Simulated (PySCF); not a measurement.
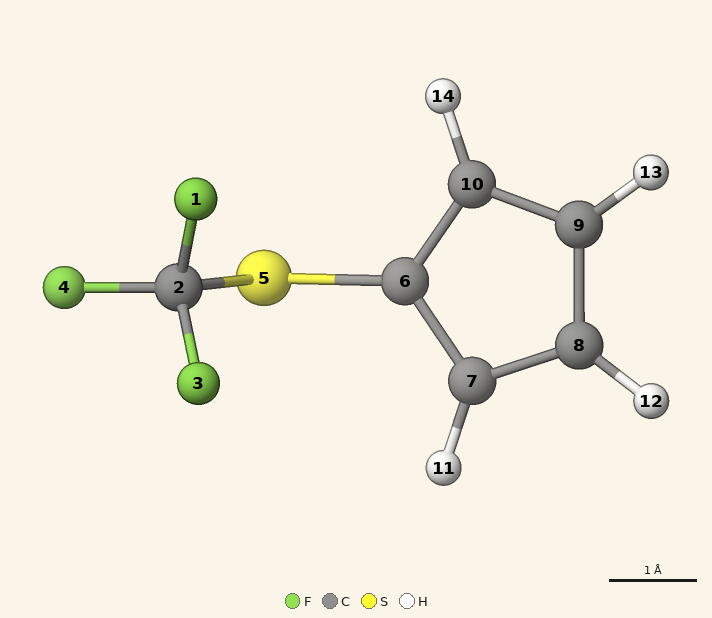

Orthographic view with a scale bar. Charge −1, singlet. The computed structure is the end point of a GFN2-xTB optimisation. No frequency run is at hand to confirm it as a minimum.

Write Cartesian coordinates in Å in the frame of the picture: x to the right, y up, z towards the viewer, origin at the mean of the atomic positions.

```xyz
14
C6H4F3S
F   -2.37   1.00   1.21
C   -2.57  -0.03   0.37
F   -2.34  -1.14   1.08
F   -3.90  -0.03   0.10
S   -1.58   0.08  -1.19
C    0.06   0.04  -0.61
C    0.84  -1.11  -0.45
C    2.08  -0.70  -0.01
C    2.08   0.70   0.09
C    0.84   1.17  -0.28
H    0.51  -2.12  -0.63
H    2.92  -1.35   0.22
H    2.92   1.31   0.41
H    0.50   2.19  -0.31
```

Time and hardware: the TDDFT B3LYP/def2-SVPD run behind this (14 atoms in its input) took 53 s on one thread (processor not recorded).
